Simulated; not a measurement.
## Run report: Ge$_{2}$H$_{5}$O$_{2}$F, molecular dynamics (part 1 of 3)

System: Ge$_{2}$H$_{5}$O$_{2}$F.
Method: RKS B3LYP-D4/def2-SVP.

It belongs to a series of runs on one base structure; here: dynamics from the start. Figures and captions count atoms from 1; the log counts them from 0 in places.

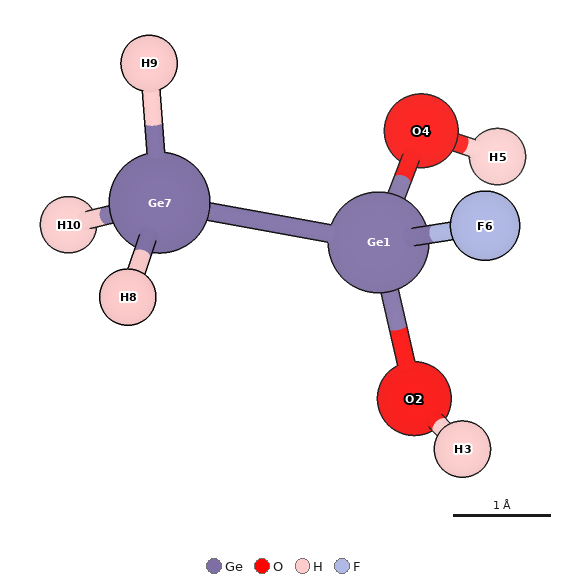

Fig. 1: The starting structure (ball-and-stick view, seen at a tilt; atoms are numbered from 1 in the order of the input). Sticks mark near contacts. Bond lengths as drawn: F–Ge 1.76 Å, Ge–Ge 2.43 Å, Ge–H 1.54 Å, Ge–O 1.77 to 1.78 Å and H–O 0.97 Å.

**Summary**

| quantity | value |
| --- | --- |
| outcome | finished |
| mean temperature over the second half | 766 K |
| trajectory | 100 steps, 50 fs |
| ensemble | nve |
| temperature in the input | 1500.0 K |
| time step | 0.5 fs |
| potential energy (last step) | −119913.5764 eV |
| mean-field energy (last step) | −119913.2269 eV |
| largest force (length of the vector) (last step) | 3.617 eV/Å |
| hardware | 4 threads of Arm Neoverse V1, 24 GiB of memory available, shared host |
| wall time | 4.4 min (CPU time 16 min) |
| peak memory | 0.38 GiB |

**Notes**

So short a trajectory is not equilibrated.

**Input file**
```yaml
crystal:
  periodic: [false, false, false]
  atoms:
    - { symbol: Ge, position_ang: [-0.037864, -0.338294, 0.017166] }
    - { symbol: O, position_ang: [0.413568, -0.49243, 1.730613] }
    - { symbol: H, position_ang: [-0.119969, 0.083186, 2.297052] }
    - { symbol: O, position_ang: [1.454425, -0.120186, -0.905454] }
    - { symbol: H, position_ang: [2.109984, 0.409033, -0.427891] }
    - { symbol: F, position_ang: [-0.95469, 1.159398, -0.02163] }
    - { symbol: Ge, position_ang: [-1.340075, -2.141452, -0.951746] }
    - { symbol: H, position_ang: [-2.65795, -2.261135, -0.166972] }
    - { symbol: H, position_ang: [-1.629417, -1.813822, -2.425399] }
    - { symbol: H, position_ang: [-0.537413, -3.447996, -0.83754] }
basis:
  gaussian: { orbitals: def2-SVP }
hamiltonian:
  xc: b3lyp
  dispersion: d4
md:
  timestep: 0.5
  n_steps: 100
  ensemble: nve
  temperature: 1500.0
  initial_velocities: maxwell_boltzmann
  seed: 660750
  masses: [{ species: H, mass: 10.0 }]
```

Command:
```bash
dft run input.yaml --threads 4 --pin off --max-ram 5120MiB --backend cpu --events-out ev --progress --plain --runs-dir out
```

**The program's output**
```
Engine: dft, aarch64-unknown-linux-gnu
Functional definition: B3LYP
  parameter a0 = 0.2
  parameter ax = 0.72
  parameter ac = 0.81
  exchange = (1 - a0 - ax)*slater_x + ax*b88_x + a0*exact_x
  correlation = (1 - ac)*vwn_rpa_c + ac*lyp_c
1366 factors; integrals over basis functions are off by at most 3.3e-4 eV
mean field evaluation 1: about -119904.0765 eV, gradient 7.9e1 eV
mean field evaluation 2: about -119879.0110 eV, gradient 1.4e2 eV
mean field evaluation 4: about -119914.1308 eV, gradient 8.5e0 eV
mean field evaluation 8: about -119914.2544 eV, gradient 8.2e-2 eV
mean field evaluation 16: about -119914.2544 eV, gradient 4.3e-5 eV
mean field -119914.25437865 eV, -4406.7675676146 hartree, gradient 4.3e-5 eV, S^2 0.000000; 0 other end points of the search recorded, 0 dependent functions left out
the calculation of the forces begins
reference -119914.25464387 eV, -4406.7675773612 hartree; 47, 47 occupied and 84, 84 virtual orbitals, 1366 factors
md step     0: t =     0.00 fs  T =  1500.0 K  F+E_penalty+E_count = -119914.60051638 eV  E_kin = 1.551120 eV  conserved = -119913.04939640 eV  (27 SCF iters)
these checks for a lower state are left out or cut short: starts, cluster_reference, orbital_swaps, neighbouring_geometries, increment
1366 factors; integrals over basis functions are off by at most 3.3e-4 eV
mean field -119914.24936859 eV, -4406.7673834981 hartree, gradient 8.0e-5 eV, S^2 0.000000; 0 other end points of the search recorded, 0 dependent functions left out
the calculation of the forces begins
reference -119914.24963445 eV, -4406.7673932682 hartree; 47, 47 occupied and 84, 84 virtual orbitals, 1366 factors
md step     1: t =     0.50 fs  T =  1495.3 K  F+E_penalty+E_count = -119914.59565322 eV  E_kin = 1.546284 eV  conserved = -119913.04936896 eV  (27 SCF iters)
[... from here on the SCF iterations and repeated set-up lines of each step are left out, up to the last step ...]
md step     2: t =     1.00 fs  T =  1481.7 K  F+E_penalty+E_count = -119914.58151317 eV  E_kin = 1.532202 eV  conserved = -119913.04931123 eV  (27 SCF iters)
md step     3: t =     1.50 fs  T =  1460.0 K  F+E_penalty+E_count = -119914.55896790 eV  E_kin = 1.509737 eV  conserved = -119913.04923137 eV  (27 SCF iters)
md step     4: t =     2.00 fs  T =  1431.3 K  F+E_penalty+E_count = -119914.52924460 eV  E_kin = 1.480107 eV  conserved = -119913.04913711 eV  (28 SCF iters)
md step     5: t =     2.50 fs  T =  1397.2 K  F+E_penalty+E_count = -119914.49380406 eV  E_kin = 1.444768 eV  conserved = -119913.04903625 eV  (28 SCF iters)
md step     6: t =     3.00 fs  T =  1359.0 K  F+E_penalty+E_count = -119914.45422459 eV  E_kin = 1.405289 eV  conserved = -119913.04893522 eV  (28 SCF iters)
md step     7: t =     3.50 fs  T =  1318.3 K  F+E_penalty+E_count = -119914.41210201 eV  E_kin = 1.363263 eV  conserved = -119913.04883866 eV  (28 SCF iters)
md step     8: t =     4.00 fs  T =  1276.7 K  F+E_penalty+E_count = -119914.36896894 eV  E_kin = 1.320218 eV  conserved = -119913.04875055 eV  (28 SCF iters)
md step     9: t =     4.50 fs  T =  1235.5 K  F+E_penalty+E_count = -119914.32623006 eV  E_kin = 1.277557 eV  conserved = -119913.04867349 eV  (28 SCF iters)
md step    10: t =     5.00 fs  T =  1195.8 K  F+E_penalty+E_count = -119914.28511561 eV  E_kin = 1.236506 eV  conserved = -119913.04860965 eV  (28 SCF iters)
md step    11: t =     5.50 fs  T =  1158.6 K  F+E_penalty+E_count = -119914.24664703 eV  E_kin = 1.198087 eV  conserved = -119913.04856026 eV  (28 SCF iters)
md step    12: t =     6.00 fs  T =  1124.8 K  F+E_penalty+E_count = -119914.21161510 eV  E_kin = 1.163089 eV  conserved = -119913.04852619 eV  (28 SCF iters)
md step    13: t =     6.50 fs  T =  1094.7 K  F+E_penalty+E_count = -119914.18056594 eV  E_kin = 1.132058 eV  conserved = -119913.04850747 eV  (28 SCF iters)
md step    14: t =     7.00 fs  T =  1068.9 K  F+E_penalty+E_count = -119914.15379537 eV  E_kin = 1.105291 eV  conserved = -119913.04850428 eV  (28 SCF iters)
md step    15: t =     7.50 fs  T =  1047.1 K  F+E_penalty+E_count = -119914.13134778 eV  E_kin = 1.082831 eV  conserved = -119913.04851652 eV  (28 SCF iters)
md step    16: t =     8.00 fs  T =  1029.4 K  F+E_penalty+E_count = -119914.11302017 eV  E_kin = 1.064477 eV  conserved = -119913.04854312 eV  (28 SCF iters)
md step    17: t =     8.50 fs  T =  1015.2 K  F+E_penalty+E_count = -119914.09837404 eV  E_kin = 1.049790 eV  conserved = -119913.04858369 eV  (28 SCF iters)
md step    18: t =     9.00 fs  T =  1003.9 K  F+E_penalty+E_count = -119914.08675055 eV  E_kin = 1.038114 eV  conserved = -119913.04863676 eV  (28 SCF iters)
md step    19: t =     9.50 fs  T =   994.7 K  F+E_penalty+E_count = -119914.07729541 eV  E_kin = 1.028595 eV  conserved = -119913.04870004 eV  (28 SCF iters)
md step    20: t =    10.00 fs  T =   986.6 K  F+E_penalty+E_count = -119914.06899401 eV  E_kin = 1.020223 eV  conserved = -119913.04877103 eV  (28 SCF iters)
md step    21: t =    10.50 fs  T =   978.5 K  F+E_penalty+E_count = -119914.06071649 eV  E_kin = 1.011870 eV  conserved = -119913.04884615 eV  (28 SCF iters)
md step    22: t =    11.00 fs  T =   969.3 K  F+E_penalty+E_count = -119914.05127725 eV  E_kin = 1.002356 eV  conserved = -119913.04892108 eV  (28 SCF iters)
md step    23: t =    11.50 fs  T =   957.9 K  F+E_penalty+E_count = -119914.03950756 eV  E_kin = 0.990517 eV  conserved = -119913.04899009 eV  (28 SCF iters)
md step    24: t =    12.00 fs  T =   943.2 K  F+E_penalty+E_count = -119914.02434357 eV  E_kin = 0.975296 eV  conserved = -119913.04904731 eV  (28 SCF iters)
md step    25: t =    12.50 fs  T =   924.3 K  F+E_penalty+E_count = -119914.00492273 eV  E_kin = 0.955837 eV  conserved = -119913.04908582 eV  (28 SCF iters)
md step    26: t =    13.00 fs  T =   900.9 K  F+E_penalty+E_count = -119913.98068739 eV  E_kin = 0.931588 eV  conserved = -119913.04909942 eV  (28 SCF iters)
md step    27: t =    13.50 fs  T =   872.7 K  F+E_penalty+E_count = -119913.95148155 eV  E_kin = 0.902399 eV  conserved = -119913.04908280 eV  (28 SCF iters)
md step    28: t =    14.00 fs  T =   840.0 K  F+E_penalty+E_count = -119913.91762958 eV  E_kin = 0.868597 eV  conserved = -119913.04903282 eV  (28 SCF iters)
md step    29: t =    14.50 fs  T =   803.6 K  F+E_penalty+E_count = -119913.87997954 eV  E_kin = 0.831030 eV  conserved = -119913.04894970 eV  (28 SCF iters)
md step    30: t =    15.00 fs  T =   765.0 K  F+E_penalty+E_count = -119913.83989409 eV  E_kin = 0.791056 eV  conserved = -119913.04883770 eV  (28 SCF iters)
md step    31: t =    15.50 fs  T =   725.7 K  F+E_penalty+E_count = -119913.79917721 eV  E_kin = 0.750471 eV  conserved = -119913.04870605 eV  (26 SCF iters)
md step    32: t =    16.00 fs  T =   687.9 K  F+E_penalty+E_count = -119913.75992949 eV  E_kin = 0.711362 eV  conserved = -119913.04856771 eV  (28 SCF iters)
md step    33: t =    16.50 fs  T =   653.6 K  F+E_penalty+E_count = -119913.72434248 eV  E_kin = 0.675904 eV  conserved = -119913.04843845 eV  (28 SCF iters)
md step    34: t =    17.00 fs  T =   624.8 K  F+E_penalty+E_count = -119913.69445248 eV  E_kin = 0.646118 eV  conserved = -119913.04833473 eV  (28 SCF iters)
md step    35: t =    17.50 fs  T =   603.1 K  F+E_penalty+E_count = -119913.67188864 eV  E_kin = 0.623618 eV  conserved = -119913.04827041 eV  (28 SCF iters)
md step    36: t =    18.00 fs  T =   589.3 K  F+E_penalty+E_count = -119913.65765884 eV  E_kin = 0.609404 eV  conserved = -119913.04825446 eV  (27 SCF iters)
md step    37: t =    18.50 fs  T =   583.8 K  F+E_penalty+E_count = -119913.65201185 eV  E_kin = 0.603723 eV  conserved = -119913.04828905 eV  (28 SCF iters)
md step    38: t =    19.00 fs  T =   586.1 K  F+E_penalty+E_count = -119913.65440355 eV  E_kin = 0.606034 eV  conserved = -119913.04836918 eV  (28 SCF iters)
md step    39: t =    19.50 fs  T =   594.8 K  F+E_penalty+E_count = -119913.66357383 eV  E_kin = 0.615090 eV  conserved = -119913.04848349 eV  (28 SCF iters)
md step    40: t =    20.00 fs  T =   608.4 K  F+E_penalty+E_count = -119913.67771909 eV  E_kin = 0.629103 eV  conserved = -119913.04861617 eV  (28 SCF iters)
md step    41: t =    20.50 fs  T =   624.7 K  F+E_penalty+E_count = -119913.69472941 eV  E_kin = 0.645978 eV  conserved = -119913.04875176 eV  (28 SCF iters)
md step    42: t =    21.00 fs  T =   641.7 K  F+E_penalty+E_count = -119913.71244099 eV  E_kin = 0.663566 eV  conserved = -119913.04887489 eV  (28 SCF iters)
md step    43: t =    21.50 fs  T =   657.5 K  F+E_penalty+E_count = -119913.72887200 eV  E_kin = 0.679898 eV  conserved = -119913.04897359 eV  (28 SCF iters)
md step    44: t =    22.00 fs  T =   670.5 K  F+E_penalty+E_count = -119913.74240627 eV  E_kin = 0.693365 eV  conserved = -119913.04904112 eV  (28 SCF iters)
md step    45: t =    22.50 fs  T =   679.7 K  F+E_penalty+E_count = -119913.75190739 eV  E_kin = 0.702832 eV  conserved = -119913.04907524 eV  (28 SCF iters)
md step    46: t =    23.00 fs  T =   684.4 K  F+E_penalty+E_count = -119913.75676304 eV  E_kin = 0.707686 eV  conserved = -119913.04907690 eV  (28 SCF iters)
md step    47: t =    23.50 fs  T =   684.5 K  F+E_penalty+E_count = -119913.75687052 eV  E_kin = 0.707820 eV  conserved = -119913.04905052 eV  (28 SCF iters)
md step    48: t =    24.00 fs  T =   680.4 K  F+E_penalty+E_count = -119913.75257518 eV  E_kin = 0.703573 eV  conserved = -119913.04900198 eV  (28 SCF iters)
md step    49: t =    24.50 fs  T =   672.7 K  F+E_penalty+E_count = -119913.74458201 eV  E_kin = 0.695644 eV  conserved = -119913.04893777 eV  (28 SCF iters)
md step    50: t =    25.00 fs  T =   662.4 K  F+E_penalty+E_count = -119913.73385529 eV  E_kin = 0.684991 eV  conserved = -119913.04886445 eV  (28 SCF iters)
md step    51: t =    25.50 fs  T =   650.6 K  F+E_penalty+E_count = -119913.72151795 eV  E_kin = 0.672730 eV  conserved = -119913.04878783 eV  (28 SCF iters)
md step    52: t =    26.00 fs  T =   638.3 K  F+E_penalty+E_count = -119913.70875974 eV  E_kin = 0.660047 eV  conserved = -119913.04871278 eV  (28 SCF iters)
md step    53: t =    26.50 fs  T =   626.8 K  F+E_penalty+E_count = -119913.69675865 eV  E_kin = 0.648115 eV  conserved = -119913.04864371 eV  (28 SCF iters)
md step    54: t =    27.00 fs  T =   617.0 K  F+E_penalty+E_count = -119913.68661463 eV  E_kin = 0.638032 eV  conserved = -119913.04858274 eV  (28 SCF iters)
md step    55: t =    27.50 fs  T =   610.0 K  F+E_penalty+E_count = -119913.67930162 eV  E_kin = 0.630769 eV  conserved = -119913.04853229 eV  (28 SCF iters)
md step    56: t =    28.00 fs  T =   606.5 K  F+E_penalty+E_count = -119913.67562909 eV  E_kin = 0.627135 eV  conserved = -119913.04849426 eV  (28 SCF iters)
md step    57: t =    28.50 fs  T =   607.1 K  F+E_penalty+E_count = -119913.67621427 eV  E_kin = 0.627745 eV  conserved = -119913.04846931 eV  (28 SCF iters)
md step    58: t =    29.00 fs  T =   612.1 K  F+E_penalty+E_count = -119913.68146535 eV  E_kin = 0.633007 eV  conserved = -119913.04845807 eV  (28 SCF iters)
md step    59: t =    29.50 fs  T =   621.9 K  F+E_penalty+E_count = -119913.69157023 eV  E_kin = 0.643109 eV  conserved = -119913.04846089 eV  (28 SCF iters)
md step    60: t =    30.00 fs  T =   636.3 K  F+E_penalty+E_count = -119913.70649157 eV  E_kin = 0.658014 eV  conserved = -119913.04847777 eV  (30 SCF iters)
md step    61: t =    30.50 fs  T =   655.1 K  F+E_penalty+E_count = -119913.72596703 eV  E_kin = 0.677459 eV  conserved = -119913.04850809 eV  (28 SCF iters)
md step    62: t =    31.00 fs  T =   677.9 K  F+E_penalty+E_count = -119913.74951583 eV  E_kin = 0.700965 eV  conserved = -119913.04855128 eV  (28 SCF iters)
md step    63: t =    31.50 fs  T =   703.9 K  F+E_penalty+E_count = -119913.77645037 eV  E_kin = 0.727844 eV  conserved = -119913.04860629 eV  (28 SCF iters)
md step    64: t =    32.00 fs  T =   732.3 K  F+E_penalty+E_count = -119913.80589539 eV  E_kin = 0.757224 eV  conserved = -119913.04867143 eV  (28 SCF iters)
md step    65: t =    32.50 fs  T =   762.1 K  F+E_penalty+E_count = -119913.83681627 eV  E_kin = 0.788072 eV  conserved = -119913.04874438 eV  (28 SCF iters)
md step    66: t =    33.00 fs  T =   792.2 K  F+E_penalty+E_count = -119913.86805788 eV  E_kin = 0.819236 eV  conserved = -119913.04882223 eV  (28 SCF iters)
md step    67: t =    33.50 fs  T =   821.5 K  F+E_penalty+E_count = -119913.89839464 eV  E_kin = 0.849494 eV  conserved = -119913.04890071 eV  (28 SCF iters)
md step    68: t =    34.00 fs  T =   848.7 K  F+E_penalty+E_count = -119913.92659496 eV  E_kin = 0.877620 eV  conserved = -119913.04897515 eV  (28 SCF iters)
md step    69: t =    34.50 fs  T =   872.7 K  F+E_penalty+E_count = -119913.95149642 eV  E_kin = 0.902456 eV  conserved = -119913.04904018 eV  (28 SCF iters)
md step    70: t =    35.00 fs  T =   892.6 K  F+E_penalty+E_count = -119913.97209044 eV  E_kin = 0.923000 eV  conserved = -119913.04909013 eV  (28 SCF iters)
md step    71: t =    35.50 fs  T =   907.6 K  F+E_penalty+E_count = -119913.98761034 eV  E_kin = 0.938491 eV  conserved = -119913.04911932 eV  (28 SCF iters)
md step    72: t =    36.00 fs  T =   917.2 K  F+E_penalty+E_count = -119913.99761487 eV  E_kin = 0.948491 eV  conserved = -119913.04912361 eV  (28 SCF iters)
md step    73: t =    36.50 fs  T =   921.5 K  F+E_penalty+E_count = -119914.00205299 eV  E_kin = 0.952953 eV  conserved = -119913.04910032 eV  (28 SCF iters)
md step    74: t =    37.00 fs  T =   920.9 K  F+E_penalty+E_count = -119914.00129937 eV  E_kin = 0.952250 eV  conserved = -119913.04904932 eV  (28 SCF iters)
md step    75: t =    37.50 fs  T =   916.0 K  F+E_penalty+E_count = -119913.99614778 eV  E_kin = 0.947173 eV  conserved = -119913.04897491 eV  (28 SCF iters)
md step    76: t =    38.00 fs  T =   907.9 K  F+E_penalty+E_count = -119913.98774928 eV  E_kin = 0.938865 eV  conserved = -119913.04888401 eV  (28 SCF iters)
md step    77: t =    38.50 fs  T =   898.1 K  F+E_penalty+E_count = -119913.97750028 eV  E_kin = 0.928713 eV  conserved = -119913.04878679 eV  (28 SCF iters)
md step    78: t =    39.00 fs  T =   887.9 K  F+E_penalty+E_count = -119913.96688427 eV  E_kin = 0.918189 eV  conserved = -119913.04869531 eV  (28 SCF iters)
md step    79: t =    39.50 fs  T =   878.7 K  F+E_penalty+E_count = -119913.95728761 eV  E_kin = 0.908666 eV  conserved = -119913.04862148 eV  (28 SCF iters)
md step    80: t =    40.00 fs  T =   871.5 K  F+E_penalty+E_count = -119913.94981719 eV  E_kin = 0.901242 eV  conserved = -119913.04857539 eV  (27 SCF iters)
md step    81: t =    40.50 fs  T =   867.0 K  F+E_penalty+E_count = -119913.94514895 eV  E_kin = 0.896586 eV  conserved = -119913.04856334 eV  (28 SCF iters)
md step    82: t =    41.00 fs  T =   865.4 K  F+E_penalty+E_count = -119913.94343406 eV  E_kin = 0.894848 eV  conserved = -119913.04858653 eV  (28 SCF iters)
md step    83: t =    41.50 fs  T =   866.1 K  F+E_penalty+E_count = -119913.94428009 eV  E_kin = 0.895638 eV  conserved = -119913.04864168 eV  (26 SCF iters)
md step    84: t =    42.00 fs  T =   868.5 K  F+E_penalty+E_count = -119913.94680692 eV  E_kin = 0.898086 eV  conserved = -119913.04872089 eV  (28 SCF iters)
md step    85: t =    42.50 fs  T =   871.3 K  F+E_penalty+E_count = -119913.94976847 eV  E_kin = 0.900955 eV  conserved = -119913.04881332 eV  (28 SCF iters)
md step    86: t =    43.00 fs  T =   873.1 K  F+E_penalty+E_count = -119913.95171731 eV  E_kin = 0.902810 eV  conserved = -119913.04890736 eV  (28 SCF iters)
md step    87: t =    43.50 fs  T =   872.5 K  F+E_penalty+E_count = -119913.95118377 eV  E_kin = 0.902192 eV  conserved = -119913.04899202 eV  (28 SCF iters)
md step    88: t =    44.00 fs  T =   868.2 K  F+E_penalty+E_count = -119913.94684449 eV  E_kin = 0.897786 eV  conserved = -119913.04905855 eV  (28 SCF iters)
md step    89: t =    44.50 fs  T =   859.3 K  F+E_penalty+E_count = -119913.93765862 eV  E_kin = 0.888557 eV  conserved = -119913.04910127 eV  (28 SCF iters)
md step    90: t =    45.00 fs  T =   845.0 K  F+E_penalty+E_count = -119913.92295863 eV  E_kin = 0.873841 eV  conserved = -119913.04911723 eV  (28 SCF iters)
md step    91: t =    45.50 fs  T =   825.3 K  F+E_penalty+E_count = -119913.90249416 eV  E_kin = 0.853387 eV  conserved = -119913.04910700 eV  (28 SCF iters)
md step    92: t =    46.00 fs  T =   800.1 K  F+E_penalty+E_count = -119913.87642874 eV  E_kin = 0.827356 eV  conserved = -119913.04907300 eV  (28 SCF iters)
md step    93: t =    46.50 fs  T =   770.0 K  F+E_penalty+E_count = -119913.84530175 eV  E_kin = 0.796282 eV  conserved = -119913.04901970 eV  (28 SCF iters)
md step    94: t =    47.00 fs  T =   735.9 K  F+E_penalty+E_count = -119913.80996266 eV  E_kin = 0.761011 eV  conserved = -119913.04895149 eV  (28 SCF iters)
md step    95: t =    47.50 fs  T =   698.8 K  F+E_penalty+E_count = -119913.77149406 eV  E_kin = 0.722620 eV  conserved = -119913.04887416 eV  (28 SCF iters)
md step    96: t =    48.00 fs  T =   659.8 K  F+E_penalty+E_count = -119913.73112641 eV  E_kin = 0.682333 eV  conserved = -119913.04879300 eV  (28 SCF iters)
md step    97: t =    48.50 fs  T =   620.3 K  F+E_penalty+E_count = -119913.69015654 eV  E_kin = 0.641444 eV  conserved = -119913.04871255 eV  (28 SCF iters)
md step    98: t =    49.00 fs  T =   581.4 K  F+E_penalty+E_count = -119913.64988284 eV  E_kin = 0.601237 eV  conserved = -119913.04864558 eV  (28 SCF iters)
md step    99: t =    49.50 fs  T =   544.4 K  F+E_penalty+E_count = -119913.61150622 eV  E_kin = 0.562928 eV  conserved = -119913.04857808 eV  (28 SCF iters)
these checks for a lower state are left out or cut short: starts, cluster_reference, orbital_swaps, neighbouring_geometries, increment
1367 factors; integrals over basis functions are off by at most 3.8e-4 eV
mean field -119913.22659790 eV, -4406.7297973685 hartree, gradient 8.0e-5 eV, S^2 0.000000; 0 other end points of the search recorded, 0 dependent functions left out
the calculation of the forces begins
reference -119913.22686162 eV, -4406.7298070600 hartree; 47, 47 occupied and 84, 84 virtual orbitals, 1367 factors
1367 factors; integrals over basis functions are off by at most 3.8e-4 eV
mean field -119913.22659790 eV, -4406.7297973685 hartree, gradient 8.0e-5 eV, S^2 0.000000; 1 other end points of the search recorded, 0 dependent functions left out
the calculation of the forces begins
reference -119913.22686162 eV, -4406.7298070600 hartree; 47, 47 occupied and 84, 84 virtual orbitals, 1367 factors
md step   100: t =    50.00 fs  T =   510.2 K  F+E_penalty+E_count = -119913.57612852 eV  E_kin = 0.527608 eV  conserved = -119913.04852054 eV  (30 SCF iters)
```
